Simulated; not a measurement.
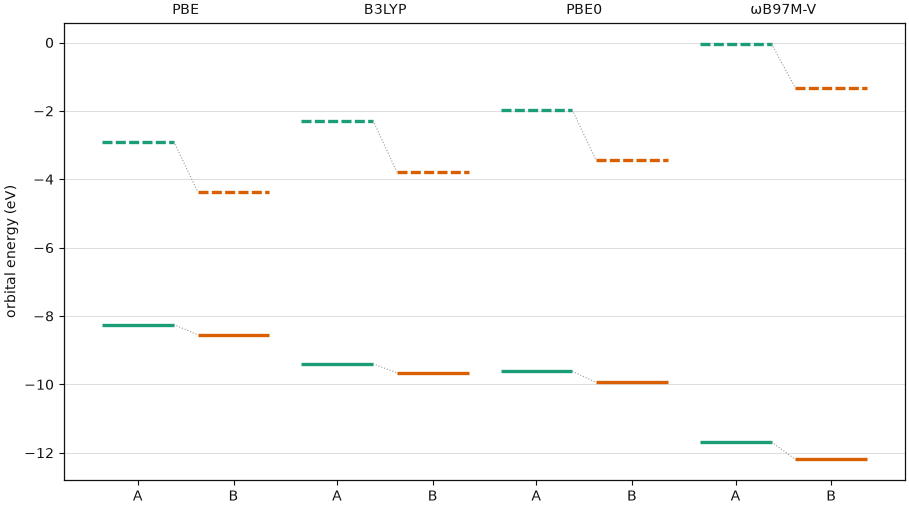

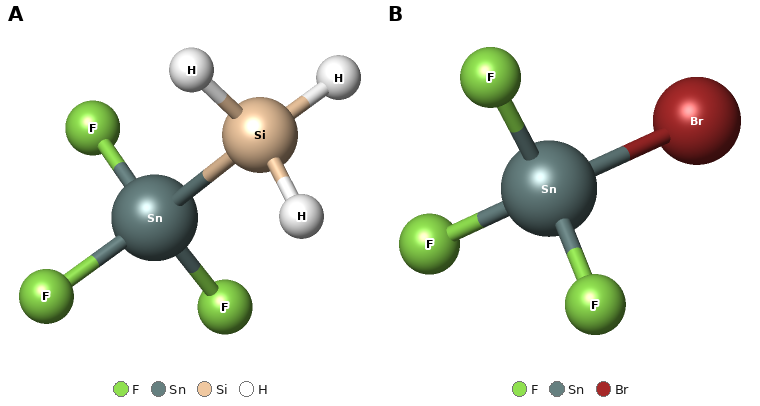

One change: A, SnSiH₃F₃ (SMILES [F][Sn]([F])([F])[SiH3]), becomes B, SnBrF₃ (SMILES [F][Sn]([F])([F])[Br]). SiH₃ on Sn is replaced by Br. HOMO (solid) and LUMO (dashed) computed in def2-TZVPP at PBE0-D4/def2-TZVP geometries, both minima by their frequencies, gas phase.

What does the change do to HOMO and LUMO?

Answer. PBE: the HOMO falls by 0.30 eV, the LUMO falls by 1.47 eV, and the separation goes from 5.35 to 4.18 eV. B3LYP: the HOMO falls by 0.26 eV, the LUMO falls by 1.51 eV, and the separation goes from 7.12 to 5.87 eV. PBE0: the HOMO falls by 0.33 eV, the LUMO falls by 1.47 eV, and the separation goes from 7.64 to 6.50 eV. ωB97M-V: the HOMO falls by 0.51 eV, the LUMO falls by 1.30 eV, and the separation goes from 11.65 to 10.86 eV.

Do the functionals agree on the effect?

Answer. They agree on the direction for both levels; the HOMO shift lies between −0.51 and −0.26 eV and the LUMO shift between −1.51 and −1.30 eV, while the separations themselves differ by up to 6.7 eV between functionals.

Known limits of this run: core potentials past krypton; spin-orbit coupling is left out, and with Sn it can shift these values.
